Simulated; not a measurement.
```xyz
9

Al   -0.1090    0.4447   -0.5320
N    -0.0143    0.0468    2.5408
H    -0.7730   -0.1234    3.1994
H     0.8556   -0.0520    3.0627
H     1.3961    0.0319   -0.8171
H    -1.4050   -0.3116   -1.0683
O    -0.3077    2.0070    0.2745
H    -1.1916    2.3873    0.3039
H    -0.0773    1.0457    2.2561
```

Not at a stationary point (largest force 1.0 eV/Å).

These are results of an electronic-structure code, RKS PBE0-D4/cc-pVDZ, not measurements.

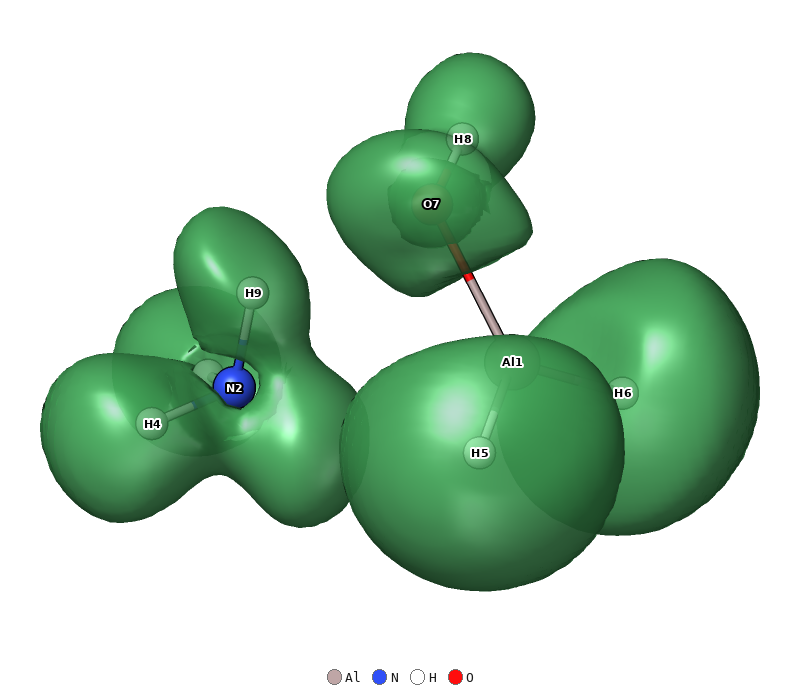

AlH₃O···NH₃. Isosurface of the ELF at 0.75 (green), seen at a tilt. Only the valence region is drawn (cores and ρ < 0.01 e/Å³ removed).

Question: Describe the localisation domains.

Answer: The ELF exceeds this value in one region around a hydrogen nucleus, one region wrapped around H (its valence shell), one joined region spread over several atoms (H, N), in which their bonds and any lone pairs are merged and one joined region spread over several atoms (H, O), in which their bonds and any lone pairs are merged.

Values along some short contacts:
Al1···N2 (3.10 Å): the ELF is about 0.10 at the midpoint. Al–O (1.77 Å): the ELF peaks at about 0.90 in the valence shell of O, 0.6 Å from its nucleus, and is about 0.35 at the midpoint.

Cost: the PBE0-D4/cc-pVDZ relaxation behind this (9 atoms in its input) needed 29 s of wall time on one thread of Arm Neoverse V1, with a peak memory of 0.14 GiB. Launch command: `dft run input.yaml --threads 1 --pin off --max-ram 2048MiB --backend cpu --events-out ev --progress --plain --runs-dir out`. The host was shared, so the time is rough. The program was a development build.
